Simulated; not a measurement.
# Rh/LiH/Ir, plane by plane

A film of LiH between Rh and Ir, with empty space beyond the electrodes. The atoms were relaxed with PBE.

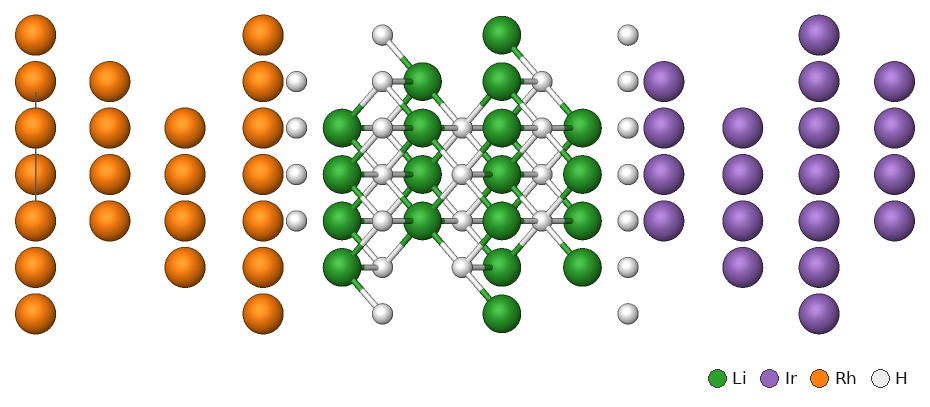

LiH has the rock-salt structure here. Left to right the picture shows four planes of Rh, nine planes that each hold Li or H, and four planes of Ir. From its first to its last plane the LiH film measures 9.66 Å. Next to it the electrodes' nearest planes stand 0.97 Å away on the left and 1.04 Å on the right. To share one net in the plane, the materials are stretched (+) or compressed (−) along the interface: LiH by −4.5 % and Ir by −1.0 %.

```
plane  atoms  distance to the next (Å)
    1   1 Rh                      2.16
    2   1 Rh                      2.19
    3   1 Rh                      2.28
    4   1 Rh                      0.97
    5    1 H                      1.33
    6   1 Li                      1.18
    7    1 H                      1.17
    8   1 Li                      1.16
    9    1 H                      1.15
   10   1 Li                      1.17
   11    1 H                      1.18
   12   1 Li                      1.33
   13    1 H                      1.04
   14   1 Ir                      2.30
   15   1 Ir                      2.22
   16   1 Ir                      2.20
   17   1 Ir
```

The run (relaxation of atoms, PBE, Li4H5Ir4Rh4, 17 atoms, k-mesh 12×12×1, cutoff 420 eV) took 38 s on 4 threads of Arm Neoverse V1, shared host.
